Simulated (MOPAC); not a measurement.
CH₈AlNSi: frequency calculation (part 1 of 4)

System: CH₈AlNSi.
Method: PM7, closed shell, dispersion built in (MOPAC 23.2.5).

The geometry was optimised with PM7.

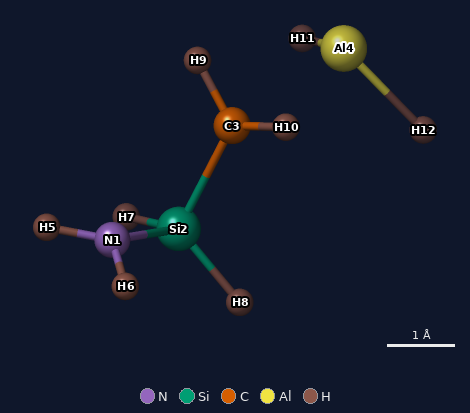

**Figure 1.** The structure as given in the input (ball-and-stick view, seen at a tilt; atoms are numbered from 1 in the order of the input). Sticks mark near contacts. Bond lengths as drawn: Al–H 1.81 Å, C–H 1.12 Å, C–Si 1.86 Å, H–N 1.01 Å, H–Si 1.46 Å and N–Si 1.77 Å.

**Results in brief**

```json
{"quantity": "outcome", "value": "converged"}
{"quantity": "heat of formation", "value": "−58.10 kcal/mol"}
{"quantity": "basis functions", "value": "34"}
{"quantity": "zero-point energy", "value": "0.074099 hartree"}
{"quantity": "wavenumbers, lowest and highest", "value": "52 and 2791 cm⁻¹"}
{"quantity": "hardware", "value": "1 thread of Intel Xeon (Sapphire Rapids), 16 GiB of memory available, shared host"}
{"quantity": "peak memory", "value": "0.11 GiB"}
```

**Notes**

MOPAC's energies along a path are heats of formation.

**Input file (job.mop)**
```
singlet force thermo pm7 threads=1 aux(precision=6)


N     -1.048849 1     2.059289 1     0.085462 1
Si    -1.059041 1     0.301436 1     0.296328 1
C      0.719805 1     0.117075 1    -0.227431 1
Al     1.823280 1    -2.054947 1    -0.298910 1
H     -1.525916 1     2.496442 1    -0.691900 1
H     -1.041043 1     2.682536 1     0.882061 1
H     -2.002068 1    -0.354019 1    -0.597146 1
H     -1.305678 1    -0.086459 1     1.676895 1
H      1.016463 1     0.147030 1    -1.306102 1
H      1.561383 1     0.363226 1     0.468151 1
H      0.719591 1    -3.198144 1    -1.166191 1
H      1.470152 1    -2.892035 1     1.266891 1
```

Run as:
```bash
mopac job.mop
```

**Log**
```
MOPAC v23.2.5
PM7 CALCULATION RESULTS

 *  PM7        - The PM7 Hamiltonian to be used
 *  SINGLET    - SPIN STATE DEFINED AS A SINGLET
 *  FORCE      - FORCE CALCULATION SPECIFIED
 *  THREADS=1  - MULTI-THREADING NOT USED
 *  AUX        - OUTPUT AUXILIARY INFORMATION
 *  THERMO     - THERMODYNAMIC QUANTITIES TO BE CALCULATED
singlet force thermo pm7 threads=1 aux(precision=6)

   ATOM   CHEMICAL          X               Y               Z
  NUMBER   SYMBOL      (ANGSTROMS)     (ANGSTROMS)     (ANGSTROMS)

     1       N         -1.04884900  *   2.05928900  *   0.08546200  *
     2      Si         -1.05904100  *   0.30143600  *   0.29632800  *
     3       C          0.71980500  *   0.11707500  *  -0.22743100  *
     4      Al          1.82328000  *  -2.05494700  *  -0.29891000  *
     5       H         -1.52591600  *   2.49644200  *  -0.69190000  *
     6       H         -1.04104300  *   2.68253600  *   0.88206100  *
     7       H         -2.00206800  *  -0.35401900  *  -0.59714600  *
     8       H         -1.30567800  *  -0.08645900  *   1.67689500  *
     9       H          1.01646300  *   0.14703000  *  -1.30610200  *
    10       H          1.56138300  *   0.36322600  *   0.46815100  *
    11       H          0.71959100  *  -3.19814400  *  -1.16619100  *
    12       H          1.47015200  *  -2.89203500  *   1.26689100  *

          CARTESIAN COORDINATES

    NO.       ATOM           X           Y           Z

     1         N         -1.0488      2.0593      0.0855
     2        Si         -1.0590      0.3014      0.2963
     3         C          0.7198      0.1171     -0.2274
     4        Al          1.8233     -2.0549     -0.2989
     5         H         -1.5259      2.4964     -0.6919
     6         H         -1.0410      2.6825      0.8821
     7         H         -2.0021     -0.3540     -0.5971
     8         H         -1.3057     -0.0865      1.6769
     9         H          1.0165      0.1470     -1.3061
    10         H          1.5614      0.3632      0.4682
    11         H          0.7196     -3.1981     -1.1662
    12         H          1.4702     -2.8920      1.2669

           Empirical Formula: C H8 N Si Al  =    12 atoms

      MOLECULAR POINT GROUP   :   Cs

 SINGLET STATE CALCULATION

      RHF CALCULATION, NO. OF DOUBLY OCCUPIED LEVELS = 12

          HEAT OF FORMATION =     -58.103589 KCALS/MOLE

          CARTESIAN COORDINATE DERIVATIVES

   NUMBER  ATOM         X            Y            Z

     1       N      0.000545    -0.016839    -0.003866
     2      Si     -0.002043     0.001351    -0.006009
     3       C      0.011670    -0.005315    -0.010702
     4      Al      0.021393    -0.014142    -0.014258
     5       H      0.004895     0.003778    -0.005309
     6       H     -0.016004    -0.008374     0.020163
     7       H     -0.010387     0.015648     0.014017
     8       H      0.009929     0.002811    -0.013977
     9       H      0.004203    -0.002987    -0.013136
    10       H     -0.006226     0.016099     0.018079
    11       H     -0.005572     0.009043     0.010040
    12       H     -0.012406    -0.001073     0.004957

 DIPOLE           X         Y         Z       TOTAL
 POINT-CHG.    -2.127   -12.066     0.014    12.252
 HYBRID        -1.955     4.482    -0.016     4.890
 SUM           -4.081    -7.584    -0.002     8.613

          GRADIENT NORM =   0.06594

          MOLECULAR WEIGHT =   89.15

          ROTATIONAL CONSTANTS IN CM(-1)

          A =    0.40510973   B =    0.04894871   C =    0.04589412

           PRINCIPAL MOMENTS OF INERTIA IN UNITS OF 10**(-40)*GRAM-CM**2

          A =       69.0992   B =      571.8793   C =      609.9420

          ORIENTATION OF MOLECULE IN FORCE CALCULATION

    NO.       ATOM         X         Y         Z

     1          N      -2.2224   -1.2529   -0.0033
     2         Si      -0.4519   -1.2529   -0.0033
     3          C      -0.3415    0.6073   -0.0033
     4         Al       1.8002    1.7708    0.0064
     5          H      -2.7462   -1.5025   -0.8318
     6          H      -2.7463   -1.5004    0.8257
     7          H       0.0979   -1.8708   -1.2005
     8          H       0.0991   -1.8717    1.1928
     9          H      -0.5014    1.2012   -0.9383
    10          H      -0.5079    1.2017    0.9303
    11          H       2.8383    1.0112   -1.2674
    12          H       2.8198    1.0147    1.2971

    FIRST DERIVATIVES WILL BE USED IN THE CALCULATION OF SECOND DERIVATIVES

          ESTIMATED TIME TO COMPLETE CALCULATION =        0.84 SECONDS

    FOR POINT-GROUP Cs   THERE ARE   2 UNIQUE SYMMETRY FUNCTIONS.

 STEP:   1 TIME =     0.01 SECS, INTEGRAL =      0.01 TIME LEFT: 172799.98
 STEP:   2 TIME =     0.01 SECS, INTEGRAL =      0.02 TIME LEFT: 172799.97
 STEP:   3 TIME =     0.01 SECS, INTEGRAL =      0.02 TIME LEFT: 172799.96
 STEP:   4 TIME =     0.01 SECS, INTEGRAL =      0.03 TIME LEFT: 172799.96
 STEP:   5 TIME =     0.01 SECS, INTEGRAL =      0.04 TIME LEFT: 172799.95
 STEP:   6 TIME =     0.01 SECS, INTEGRAL =      0.05 TIME LEFT: 172799.94
 STEP:   7 TIME =     0.01 SECS, INTEGRAL =      0.06 TIME LEFT: 172799.93
 STEP:   8 TIME =     0.01 SECS, INTEGRAL =      0.07 TIME LEFT: 172799.92
 STEP:   9 TIME =     0.01 SECS, INTEGRAL =      0.07 TIME LEFT: 172799.91
 STEP:  10 TIME =     0.01 SECS, INTEGRAL =      0.08 TIME LEFT: 172799.91
 STEP:  11 TIME =     0.01 SECS, INTEGRAL =      0.09 TIME LEFT: 172799.90
 STEP:  12 TIME =     0.00 SECS, INTEGRAL =      0.09 TIME LEFT: 172799.89
 STEP:  13 TIME =     0.00 SECS, INTEGRAL =      0.10 TIME LEFT: 172799.89
 STEP:  14 TIME =     0.00 SECS, INTEGRAL =      0.10 TIME LEFT: 172799.89
 STEP:  15 TIME =     0.01 SECS, INTEGRAL =      0.11 TIME LEFT: 172799.88
 STEP:  16                       INTEGRAL =      0.11 TIME LEFT: 172799.88
 STEP:  17                       INTEGRAL =      0.11 TIME LEFT: 172799.88
 STEP:  18                       INTEGRAL =      0.11 TIME LEFT: 172799.88
 STEP:  19 TIME =     0.01 SECS, INTEGRAL =      0.12 TIME LEFT: 172799.87
 STEP:  20 TIME =     0.01 SECS, INTEGRAL =      0.12 TIME LEFT: 172799.86
 STEP:  21 TIME =     0.01 SECS, INTEGRAL =      0.13 TIME LEFT: 172799.86
 STEP:  22                       INTEGRAL =      0.13 TIME LEFT: 172799.86
 STEP:  23                       INTEGRAL =      0.13 TIME LEFT: 172799.86
 STEP:  24                       INTEGRAL =      0.13 TIME LEFT: 172799.86
 STEP:  25 TIME =     0.01 SECS, INTEGRAL =      0.14 TIME LEFT: 172799.85
 STEP:  26 TIME =     0.01 SECS, INTEGRAL =      0.15 TIME LEFT: 172799.84
 STEP:  27 TIME =     0.01 SECS, INTEGRAL =      0.16 TIME LEFT: 172799.83
 STEP:  28                       INTEGRAL =      0.16 TIME LEFT: 172799.83
 STEP:  29                       INTEGRAL =      0.16 TIME LEFT: 172799.83
 STEP:  30                       INTEGRAL =      0.16 TIME LEFT: 172799.83
 STEP:  31 TIME =     0.01 SECS, INTEGRAL =      0.16 TIME LEFT: 172799.82
 STEP:  32 TIME =     0.01 SECS, INTEGRAL =      0.17 TIME LEFT: 172799.82
 STEP:  33 TIME =     0.01 SECS, INTEGRAL =      0.18 TIME LEFT: 172799.81
 STEP:  34                       INTEGRAL =      0.18 TIME LEFT: 172799.81
 STEP:  35                       INTEGRAL =      0.18 TIME LEFT: 172799.81
 STEP:  36                       INTEGRAL =      0.18 TIME LEFT: 172799.81

(To convert to Hartree/Bohr^2, multiply by (10^(-21) x N x a0^2)/(4.184 x 627.51) =  0.0642)

           FORCE MATRIX IN MILLIDYNES/ANGSTROM

                  N  1      Si  2       C  3      Al  4       H  5       H  6
 ------------------------------------------------------------------------------
     N    1   9.532127
    Si    2   3.463761   8.931245
     C    3   0.221545   2.161701   7.660091
    Al    4   0.104839   0.116765   0.852538   3.822496
     H    5   3.830850   0.587008   0.051414   0.015129   4.387901
     H    6   3.830159   0.586955   0.051741   0.015341   0.643310   4.387901
     H    7   0.262955   2.893558   0.196681   0.031604   0.033330   0.036354
     H    8   0.262624   2.893355   0.196418   0.031732   0.036450   0.033210
     H    9   0.051356   0.430959   3.338947   0.206588   0.012172   0.006661
     H   10   0.051174   0.431274   3.337831   0.207405   0.006663   0.012078
     H   11   0.023455   0.034984   0.068884   2.214106   0.006444   0.004291
     H   12   0.023249   0.034648   0.068642   2.214157   0.004330   0.006402

                  H  7       H  8       H  9       H 10       H 11       H 12
 ------------------------------------------------------------------------------
     H    7   3.091906
     H    8   0.149852   3.091906
     H    9   0.015916   0.020058   3.775126
     H   10   0.019592   0.015980   0.438608   3.775126
     H   11   0.009539   0.005587   0.016588   0.065783   2.140191
     H   12   0.005516   0.009534   0.066417   0.016421   0.178109   2.140191

          HEAT OF FORMATION =     -58.103589 KCALS/MOLE

          ZERO POINT ENERGY      46.498 KCAL/MOL

           NORMAL COORDINATE ANALYSIS (Total motion = 1 Angstrom)

   Root No.       1         2         3         4         5         6         7         8

                 1 A"      1 A'      2 A"      2 A'      3 A"      4 A"      3 A'      4 A'

                  52.2      91.6     138.0     159.1     189.8     266.8     298.0     389.5

           1    0.0001    0.0026    0.0000    0.0401   -0.0000   -0.0000   -0.0087    0.0054
           2    0.0001    0.0863    0.0001    0.0623   -0.0000   -0.0000    0.0039   -0.0112
           3   -0.0516    0.0002   -0.0129    0.0001    0.0237    0.0143   -0.0000    0.0001
           4   -0.0000    0.0059   -0.0000    0.0478   -0.0000    0.0000   -0.0082   -0.0054
           5   -0.0000   -0.0459   -0.0001    0.0108   -0.0000    0.0000   -0.0340    0.0112
           6    0.0217   -0.0002    0.0157    0.0001    0.0018   -0.0041   -0.0001   -0.0000
           7   -0.0001    0.0346    0.0001   -0.0676    0.0001    0.0000   -0.0441    0.0987
           8   -0.0001   -0.0569    0.0000    0.0074    0.0001    0.0000   -0.0211    0.0001
           9    0.0704    0.0001   -0.0304   -0.0001   -0.0319   -0.0189   -0.0001    0.0002
          10    0.0000   -0.0252   -0.0000   -0.0309    0.0000   -0.0000    0.0534   -0.0343
          11    0.0000    0.0215   -0.0000   -0.0413   -0.0000   -0.0000    0.0605    0.0048
          12   -0.0236    0.0000    0.0185   -0.0001    0.0029    0.0122    0.0002   -0.0001
          13    0.0359   -0.0148    0.0132    0.0415   -0.0116   -0.0117   -0.0190   -0.0107
          14    0.0986    0.1208   -0.0556    0.0513    0.2464    0.1000    0.0244    0.0416
          15   -0.1041   -0.0001   -0.0040    0.0012   -0.0436   -0.0082    0.0003   -0.0019
          16   -0.0355   -0.0146   -0.0132    0.0415    0.0117    0.0118   -0.0190   -0.0106
          17   -0.0983    0.1204    0.0559    0.0513   -0.2463   -0.1000    0.0245    0.0415
          18   -0.1045    0.0007   -0.0039   -0.0010   -0.0443   -0.0085   -0.0003    0.0023
          19    0.0637   -0.0319    0.0146    0.0401    0.0323   -0.0008   -0.0058   -0.0010
          20    0.0270   -0.0783   -0.0363    0.0083   -0.0140   -0.0023   -0.0296    0.0063
          21    0.0368   -0.0002    0.0415   -0.0009    0.0228   -0.0035   -0.0003    0.0039
          22   -0.0638   -0.0316   -0.0148    0.0400   -0.0324    0.0008   -0.0058   -0.0008
          23   -0.0271   -0.0788    0.0360    0.0084    0.0139    0.0024   -0.0296    0.0062
          24    0.0365   -0.0009    0.0416    0.0012    0.0228   -0.0035    0.0002   -0.0040
          25   -0.0274    0.0390    0.0154   -0.1101   -0.0536    0.1431   -0.1086    0.1021
          26    0.0208   -0.0539   -0.0167   -0.0083   -0.0139    0.0036   -0.0474    0.0057
          27    0.0870   -0.0013   -0.0424    0.0001   -0.0282   -0.0464    0.0046   -0.0007
          28    0.0271    0.0392   -0.0153   -0.1102    0.0537   -0.1430   -0.1086    0.1022
          29   -0.0211   -0.0542    0.0167   -0.0083    0.0140   -0.0035   -0.0474    0.0056
          30    0.0870    0.0018   -0.0424   -0.0006   -0.0279   -0.0469   -0.0052    0.0012
          31   -0.0673    0.0392   -0.1143   -0.1006    0.0754   -0.1652   -0.1434   -0.1826
          32   -0.0184    0.1036    0.1992   -0.1259    0.0864   -0.1403   -0.1837   -0.1965
          33   -0.0669    0.0037   -0.1909   -0.0054    0.0113   -0.0339   -0.0096    0.0050
          34    0.0675    0.0393    0.1149   -0.1009   -0.0755    0.1653   -0.1435   -0.1823
          35    0.0187    0.1036   -0.1986   -0.1257   -0.0864    0.1405   -0.1837   -0.1966
          36   -0.0666   -0.0032   -0.1911    0.0050    0.0108   -0.0329    0.0086   -0.0066

   Root No.       9        10        11        12        13        14        15        16

                 5 A'      5 A"      6 A"      7 A"      6 A'      7 A'      8 A'      8 A"

                 489.0     490.5     569.0     640.3     728.9     742.4     754.3     787.9

           1    0.0427    0.0000    0.0000    0.0000    0.0021   -0.0022   -0.0144    0.0000
           2   -0.0564    0.0000   -0.0000    0.0000    0.0069    0.0058    0.0168   -0.0000
           3   -0.0000   -0.0051   -0.0055   -0.0050   -0.0000    0.0000    0.0000   -0.0022
           4   -0.0108   -0.0000   -0.0000   -0.0000    0.0090   -0.0033   -0.0082    0.0000
           5    0.0010   -0.0000   -0.0000   -0.0000   -0.0871   -0.0067   -0.0257    0.0000
           6   -0.0000    0.0179    0.0155    0.0088   -0.0000   -0.0000   -0.0001   -0.0167
           7   -0.0156   -0.0000    0.0001    0.0000   -0.0054   -0.0061    0.0031   -0.0001
           8    0.0056   -0.0000    0.0001    0.0000    0.1841   -0.0028    0.0013   -0.0001
           9   -0.0000    0.0109   -0.0341    0.0004    0.0002   -0.0000    0.0000    0.0512
          10    0.0013    0.0000   -0.0000    0.0000   -0.0081   -0.0126    0.0022   -0.0000
          11   -0.0045    0.0000   -0.0000   -0.0000   -0.0023    0.0113   -0.0040    0.0000
          12    0.0000   -0.0063    0.0095   -0.0018   -0.0001   -0.0000   -0.0000    0.0030
          13   -0.0895    0.0220    0.0301    0.0836   -0.0074   -0.0013   -0.0141   -0.0110
          14    0.3379    0.0128   -0.0036    0.0258    0.0080   -0.0039   -0.0079    0.0135
          15   -0.0161   -0.0236   -0.0248   -0.0716    0.0049    0.0008    0.0039    0.0007
          16   -0.0895   -0.0219   -0.0300   -0.0833   -0.0075   -0.0013   -0.0140    0.0110
          17    0.3378   -0.0128    0.0036   -0.0256    0.0082   -0.0039   -0.0079   -0.0135
          18    0.0169   -0.0237   -0.0249   -0.0720   -0.0050   -0.0008   -0.0039    0.0007
          19    0.0159   -0.0627   -0.0622   -0.2389   -0.0668    0.0686    0.2001   -0.0496
          20    0.0346    0.1746    0.0887   -0.1342   -0.0859    0.0709    0.2549   -0.1097
          21   -0.0069   -0.1061   -0.0623   -0.0332   -0.0324   -0.0066   -0.0466    0.0191
          22    0.0158    0.0630    0.0624    0.2390   -0.0672    0.0686    0.2000    0.0496
          23    0.0346   -0.1743   -0.0884    0.1343   -0.0857    0.0708    0.2547    0.1096
          24    0.0071   -0.1064   -0.0624   -0.0320    0.0324    0.0070    0.0480    0.0196
          25   -0.0228    0.1157   -0.1929    0.0346    0.0839    0.0138    0.0308   -0.0565
          26    0.0051   -0.0773   -0.0251    0.0628    0.1929   -0.0012    0.0002   -0.2648
          27    0.0028   -0.0651   -0.0089    0.0359    0.0003   -0.0036   -0.0031   -0.1147
          28   -0.0228   -0.1155    0.1929   -0.0347    0.0838    0.0138    0.0308    0.0569
          29    0.0051    0.0775    0.0251   -0.0630    0.1931   -0.0012    0.0001    0.2652
          30   -0.0029   -0.0653   -0.0081    0.0356    0.0002    0.0037    0.0032   -0.1137
          31    0.0247    0.0527   -0.0798    0.0178   -0.0087    0.1844   -0.0494   -0.0250
          32    0.0268    0.0573   -0.0737    0.0139   -0.0154   -0.1477    0.0414   -0.0162
          33    0.0011    0.0006   -0.0070    0.0027    0.0099    0.2769   -0.0720   -0.0042
          34    0.0247   -0.0527    0.0798   -0.0178   -0.0089    0.1854   -0.0496    0.0250
          35    0.0269   -0.0573    0.0737   -0.0139   -0.0151   -0.1468    0.0411    0.0162
          36   -0.0008    0.0002   -0.0065    0.0026   -0.0098   -0.2769    0.0719   -0.0041

   Root No.      17        18        19        20        21        22        23        24

                 9 A'     10 A'      9 A"     11 A'     12 A'     13 A'     10 A"     14 A'

                 806.8     877.9     958.3    1038.8    1260.9    1603.6    1902.4    1967.6
```

Run time: the MOPAC run behind this (12 atoms in its input) took 0.26 s of wall time on one thread of Intel Xeon Platinum 8488C (Sapphire Rapids). The machine was shared, so the time is rough.
